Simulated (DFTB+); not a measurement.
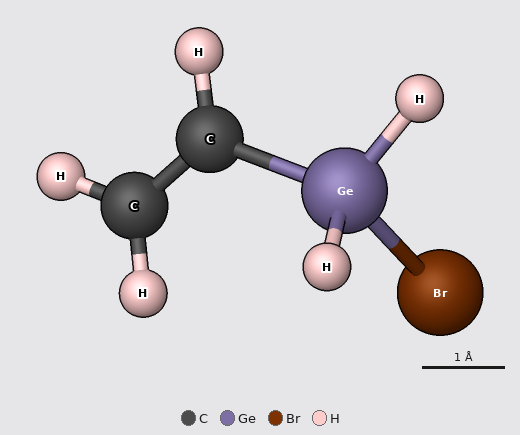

*The starting structure (ball-and-stick view, seen at a tilt). Sticks mark near contacts.*

Bond lengths as drawn: Br–Ge 2.28 Å, C–C 1.32 Å, C–Ge 1.96 Å, C–H 1.08 Å and Ge–H 1.51 Å.

Geometry relaxation, with input and output: C2H5BrGe (part 1 of 4)

The run: geometry relaxation of C2H5BrGe. Method and program: GFN1-xTB, R-SCC, dispersion built in (DFTB+ 25.1).

The geometry comes from this level: GFN2-xTB.

### The input (dftb_in.hsd)
```
# GFN1-XTB geometry optimisation
Geometry = {
  TypeNames = {
    "C" "Ge" "Br" "H"
  }
  TypesAndCoordinates [Angstrom] = {
    1 -0.317490 1.562620 -0.169100
    1 0.481070 0.540900 -0.430600
    2 0.233190 -1.235730 0.356950
    3 -1.815230 -2.036170 -0.245370
    4 -1.155530 1.469960 0.506300
    4 -0.180600 2.534120 -0.619180
    4 1.307570 0.660200 -1.118540
    4 1.237670 -2.246860 -0.149260
    4 0.209360 -1.249040 1.868800
  }
}
Driver = GeometryOptimisation {
  Optimiser = FIRE {}
  MaxSteps = 100
  Convergence = {
    GradElem = 0.001
  }
  AppendGeometries = Yes
}
Hamiltonian = xTB {
  Method = "GFN1-xTB"
}
Analysis = {
  PrintForces = Yes
}
Options = {
  WriteResultsTag = Yes
}
InputVersion = 25.1
```

Machine: 1 thread of Intel Xeon (Granite Rapids), 192 GiB of memory available, shared host.

Run as:
```bash
dftb+ > output.log
```

### Output
```
|  DFTB+ development version (commit: a23bfb2)

Reading input file 'dftb_in.hsd'
Parser version: 14

--------------------------------------------------------------------------------

Processed input in HSD format written to 'dftb_pin.hsd'

Starting initialization...
--------------------------------------------------------------------------------
OpenMP threads:              1
Chosen random seed:          554544287
Current stacksize:           unlimited
Mode:                        Geometry optimisation relaxation
Self consistent charges:     Yes
SCC-tolerance:                 0.100000E-04
Max. scc iterations:                    100
Shell resolved Hubbard:      Yes
Spin polarisation:           No
Nr. of up electrons:            12.000000
Nr. of down electrons:          12.000000
Periodic boundaries:         No
Electronic solver:           Relatively robust
Mixer:                       Broyden mixer
Mixing parameter:                  0.200000
Nr. of chrg. vec. in memory:            100
Max. SCC-cycles:                        100
Max. nr. of geometry steps:             100
tblite library version:      0.3.0
-> parametrization:          GFN1-xTB
-> repulsion:                Yes
-> dispersion:               Yes
-> halogen bonding:          Yes
-> electrostatics:           Yes
   -> isotropic:             Yes
   -> anisotropic:           No
   -> third-order:           Yes
Electronic temperature:              0.950045E-03 H      0.258520E-01 eV
Initial charges:             Set automatically (system chrg:   0.000E+00)
Included shells:             C:  s, p
                            Ge:  s, p, d
                            Br:  s, p, d
                             H:  s, s2
Extra options:
                             Mulliken analysis
                             Force calculation
Force type                   original

--------------------------------------------------------------------------------

***  Geometry step: 0

 iSCC Total electronic   Diff electronic      SCC error
    1   -0.12427801E+02    0.00000000E+00    0.10976235E+01
    2   -0.12613960E+02   -0.12427801E+02    0.79588395E+00
    3   -0.12615571E+02   -0.18615967E+00    0.50452288E+00
    4   -0.12615531E+02   -0.16112410E-02    0.67674939E-01
    5   -0.12616673E+02    0.40869465E-04    0.24244532E-01
    6   -0.12616941E+02   -0.11426262E-02    0.12339191E-01
    7   -0.12617048E+02   -0.26824833E-03    0.38239171E-02
    8   -0.12617051E+02   -0.10683124E-03    0.11992297E-02
    9   -0.12617051E+02   -0.27775874E-05    0.22912678E-03
   10   -0.12617051E+02   -0.13620464E-06    0.90287980E-04
   11   -0.12617051E+02   -0.15761827E-07    0.63010881E-04
   12   -0.12617051E+02    0.49544191E-09    0.36581466E-04
   13   -0.12617051E+02   -0.12711840E-08    0.10121760E-04
   14   -0.12617051E+02   -0.43035087E-09    0.12473763E-05

Total Energy:                      -12.4852794270 H         -339.7417 eV
Extrapolated to 0K:                -12.4852794270 H         -339.7417 eV
Total Mermin free energy:          -12.4852794270 H         -339.7417 eV
Force related energy:              -12.4852794270 H         -339.7417 eV

total energy  -1.2485279E+01 H       energy change -1.2485279E+01 H
gradient norm  3.4999815E-02 H/a0    max. gradient  1.8857786E-02 H/a0
step length    0.0000000E+00 a0      max. step      0.0000000E+00 a0

--------------------------------------------------------------------------------

***  Geometry step: 1

 iSCC Total electronic   Diff electronic      SCC error
    1   -0.12617036E+02    0.00000000E+00    0.15100332E-03
    2   -0.12617036E+02    0.15509655E-04    0.35112926E-04
    3   -0.12617036E+02   -0.72109856E-08    0.19393433E-04
    4   -0.12617036E+02   -0.54922644E-09    0.96738725E-05

Total Energy:                      -12.4852916503 H         -339.7421 eV
Extrapolated to 0K:                -12.4852916503 H         -339.7421 eV
Total Mermin free energy:          -12.4852916503 H         -339.7421 eV
Force related energy:              -12.4852916503 H         -339.7421 eV

total energy  -1.2485292E+01 H       energy change -1.2223337E-05 H
gradient norm  3.4848281E-02 H/a0    max. gradient  1.8771576E-02 H/a0
step length    3.4999815E-04 a0      max. step      1.8857786E-04 a0

--------------------------------------------------------------------------------

***  Geometry step: 2

 iSCC Total electronic   Diff electronic      SCC error
    1   -0.12617005E+02    0.00000000E+00    0.29692676E-03
    2   -0.12617005E+02    0.30892047E-04    0.76066470E-04
    3   -0.12617005E+02   -0.27768436E-07    0.43449647E-04
    4   -0.12617005E+02   -0.21134650E-08    0.19783957E-04
    5   -0.12617005E+02   -0.25659297E-09    0.60808462E-05

Total Energy:                      -12.4853158861 H         -339.7427 eV
Extrapolated to 0K:                -12.4853158861 H         -339.7427 eV
Total Mermin free energy:          -12.4853158861 H         -339.7427 eV
Force related energy:              -12.4853158861 H         -339.7427 eV

total energy  -1.2485316E+01 H       energy change -2.4235768E-05 H
gradient norm  3.4547165E-02 H/a0    max. gradient  1.8601600E-02 H/a0
step length    6.9848053E-04 a0      max. step      3.7628903E-04 a0

--------------------------------------------------------------------------------

***  Geometry step: 3

 iSCC Total electronic   Diff electronic      SCC error
    1   -0.12616959E+02    0.00000000E+00    0.44885255E-03
    2   -0.12616959E+02    0.45982251E-04    0.10330014E-03
    3   -0.12616959E+02   -0.63174285E-07    0.56918650E-04
    4   -0.12616959E+02   -0.48048712E-08    0.28198054E-04
    5   -0.12616959E+02   -0.56980909E-09    0.83758223E-05

Total Energy:                      -12.4853517177 H         -339.7437 eV
Extrapolated to 0K:                -12.4853517177 H         -339.7437 eV
Total Mermin free energy:          -12.4853517177 H         -339.7437 eV
Force related energy:              -12.4853517177 H         -339.7437 eV

total energy  -1.2485352E+01 H       energy change -3.5831574E-05 H
gradient norm  3.4099675E-02 H/a0    max. gradient  1.8347173E-02 H/a0
step length    1.0439484E-03 a0      max. step      5.6228517E-04 a0

--------------------------------------------------------------------------------

***  Geometry step: 4

 iSCC Total electronic   Diff electronic      SCC error
    1   -0.12616898E+02    0.00000000E+00    0.59534877E-03
    2   -0.12616898E+02    0.60601903E-04    0.13745934E-03
    3   -0.12616898E+02   -0.11124127E-06    0.75807588E-04
    4   -0.12616898E+02   -0.84578584E-08    0.37452472E-04
    5   -0.12616898E+02   -0.99849373E-09    0.11105298E-04
    6   -0.12616898E+02   -0.10584422E-09    0.31406478E-05

Total Energy:                      -12.4853985329 H         -339.7450 eV
Extrapolated to 0K:                -12.4853985329 H         -339.7450 eV
Total Mermin free energy:          -12.4853985329 H         -339.7450 eV
Force related energy:              -12.4853985329 H         -339.7450 eV

total energy  -1.2485399E+01 H       energy change -4.6815267E-05 H
gradient norm  3.3511574E-02 H/a0    max. gradient  1.8010711E-02 H/a0
step length    1.3849297E-03 a0      max. step      7.4569754E-04 a0

--------------------------------------------------------------------------------

***  Geometry step: 5

 iSCC Total electronic   Diff electronic      SCC error
    1   -0.12616824E+02    0.00000000E+00    0.73782151E-03
    2   -0.12616824E+02    0.74564526E-04    0.17059902E-03
    3   -0.12616824E+02   -0.17183608E-06    0.94033167E-04
    4   -0.12616824E+02   -0.13127494E-07    0.46918669E-04
    5   -0.12616824E+02   -0.16077504E-08    0.13989305E-04
    6   -0.12616824E+02   -0.15631940E-09    0.37482180E-05

Total Energy:                      -12.4854555395 H         -339.7465 eV
Extrapolated to 0K:                -12.4854555395 H         -339.7465 eV
Total Mermin free energy:          -12.4854555395 H         -339.7465 eV
Force related energy:              -12.4854555395 H         -339.7465 eV

total energy  -1.2485456E+01 H       energy change -5.7006569E-05 H
gradient norm  3.2786638E-02 H/a0    max. gradient  1.7593737E-02 H/a0
step length    1.7200017E-03 a0      max. step      9.2566759E-04 a0

--------------------------------------------------------------------------------

***  Geometry step: 6

 iSCC Total electronic   Diff electronic      SCC error
    1   -0.12616736E+02    0.00000000E+00    0.87835522E-03
    2   -0.12616737E+02    0.87662464E-04    0.20383697E-03
    3   -0.12616737E+02   -0.24386614E-06    0.11245379E-03
    4   -0.12616737E+02   -0.18631336E-07    0.55985349E-04
    5   -0.12616737E+02   -0.22736142E-08    0.16662573E-04
    6   -0.12616737E+02   -0.22241586E-09    0.44459901E-05

Total Energy:                      -12.4855217832 H         -339.7483 eV
Extrapolated to 0K:                -12.4855217832 H         -339.7483 eV
Total Mermin free energy:          -12.4855217832 H         -339.7483 eV
Force related energy:              -12.4855217832 H         -339.7483 eV

total energy  -1.2485522E+01 H       energy change -6.6243689E-05 H
gradient norm  3.1933246E-02 H/a0    max. gradient  1.7098991E-02 H/a0
step length    2.0477678E-03 a0      max. step      1.1013357E-03 a0

--------------------------------------------------------------------------------

***  Geometry step: 7

 iSCC Total electronic   Diff electronic      SCC error
    1   -0.12616626E+02    0.00000000E+00    0.11314709E-02
    2   -0.12616626E+02    0.11109917E-03    0.26414521E-03
    3   -0.12616626E+02   -0.40553416E-06    0.14595294E-03
    4   -0.12616626E+02   -0.30982820E-07    0.72447161E-04
    5   -0.12616626E+02   -0.37642938E-08    0.21436652E-04
    6   -0.12616626E+02   -0.37102943E-09    0.56734866E-05

Total Energy:                      -12.4856045649 H         -339.7506 eV
Extrapolated to 0K:                -12.4856045649 H         -339.7506 eV
Total Mermin free energy:          -12.4856045649 H         -339.7506 eV
Force related energy:              -12.4856045649 H         -339.7506 eV

total energy  -1.2485605E+01 H       energy change -8.2781724E-05 H
gradient norm  3.0849018E-02 H/a0    max. gradient  1.6464164E-02 H/a0
step length    2.6387059E-03 a0      max. step      1.4178350E-03 a0

--------------------------------------------------------------------------------

***  Geometry step: 8

 iSCC Total electronic   Diff electronic      SCC error
    1   -0.12616488E+02    0.00000000E+00    0.14374643E-02
    2   -0.12616489E+02    0.13812012E-03    0.33765803E-03
    3   -0.12616489E+02   -0.65618607E-06    0.18684339E-03
    4   -0.12616489E+02   -0.50134890E-07    0.92411598E-04
    5   -0.12616489E+02   -0.60576344E-08    0.27239346E-04
    6   -0.12616489E+02   -0.60263439E-09    0.71387057E-05

Total Energy:                      -12.4857056431 H         -339.7533 eV
Extrapolated to 0K:                -12.4857056431 H         -339.7533 eV
Total Mermin free energy:          -12.4857056431 H         -339.7533 eV
Force related energy:              -12.4857056431 H         -339.7533 eV

total energy  -1.2485706E+01 H       energy change -1.0107816E-04 H
gradient norm  2.9495592E-02 H/a0    max. gradient  1.5661706E-02 H/a0
step length    3.3537186E-03 a0      max. step      1.7996299E-03 a0

--------------------------------------------------------------------------------

***  Geometry step: 9

 iSCC Total electronic   Diff electronic      SCC error
    1   -0.12616320E+02    0.00000000E+00    0.18033360E-02
    2   -0.12616321E+02    0.16834903E-03    0.42699676E-03
    3   -0.12616321E+02   -0.10361357E-05    0.23672146E-03
    4   -0.12616321E+02   -0.79168895E-07    0.11652617E-03
    5   -0.12616321E+02   -0.94980734E-08    0.34178344E-04
    6   -0.12616321E+02   -0.95631059E-09    0.88431255E-05

Total Energy:                      -12.4858260989 H         -339.7566 eV
Extrapolated to 0K:                -12.4858260989 H         -339.7566 eV
Total Mermin free energy:          -12.4858260989 H         -339.7566 eV
Force related energy:              -12.4858260989 H         -339.7566 eV

total energy  -1.2485826E+01 H       energy change -1.2045584E-04 H
gradient norm  2.7834565E-02 H/a0    max. gradient  1.4661220E-02 H/a0
step length    4.2104861E-03 a0      max. step      2.2550166E-03 a0

--------------------------------------------------------------------------------

***  Geometry step: 10

 iSCC Total electronic   Diff electronic      SCC error
    1   -0.12616121E+02    0.00000000E+00    0.22352390E-02
    2   -0.12616122E+02    0.20075040E-03    0.53475296E-03
    3   -0.12616122E+02   -0.15987587E-05    0.29717513E-03
    4   -0.12616122E+02   -0.12216545E-06    0.14536171E-03
    5   -0.12616122E+02   -0.14524463E-07    0.42371865E-04
    6   -0.12616122E+02   -0.14853114E-08    0.10780126E-04
    7   -0.12616122E+02   -0.14783907E-09    0.38698330E-05

Total Energy:                      -12.4859658265 H         -339.7604 eV
Extrapolated to 0K:                -12.4859658265 H         -339.7604 eV
Total Mermin free energy:          -12.4859658265 H         -339.7604 eV
Force related energy:              -12.4859658265 H         -339.7604 eV

total energy  -1.2485966E+01 H       energy change -1.3972761E-04 H
gradient norm  2.5830690E-02 H/a0    max. gradient  1.3430712E-02 H/a0
step length    5.2257546E-03 a0      max. step      2.7908199E-03 a0

--------------------------------------------------------------------------------

***  Geometry step: 11

 iSCC Total electronic   Diff electronic      SCC error
    1   -0.12615889E+02    0.00000000E+00    0.27373113E-02
    2   -0.12615892E+02    0.23323624E-03    0.66918929E-03
    3   -0.12615892E+02   -0.24163559E-05    0.37405920E-03
    4   -0.12615892E+02   -0.18458482E-06    0.18113307E-03
    5   -0.12615892E+02   -0.21657629E-07    0.51142969E-04
    6   -0.12615892E+02   -0.22653204E-08    0.12616036E-04
    7   -0.12615892E+02   -0.20650681E-09    0.48502686E-05

Total Energy:                      -12.4861228787 H         -339.7647 eV
Extrapolated to 0K:                -12.4861228787 H         -339.7647 eV
Total Mermin free energy:          -12.4861228787 H         -339.7647 eV
Force related energy:              -12.4861228787 H         -339.7647 eV

total energy  -1.2486123E+01 H       energy change -1.5705218E-04 H
gradient norm  2.3456123E-02 H/a0    max. gradient  1.1936862E-02 H/a0
step length    6.4131708E-03 a0      max. step      3.4104745E-03 a0

--------------------------------------------------------------------------------

***  Geometry step: 12
```

Time and hardware: the DFTB+ run behind this (9 atoms in its input) took 0.3 s on one thread of Intel Xeon 6975P-C (Granite Rapids). The machine was shared, so the time is rough.
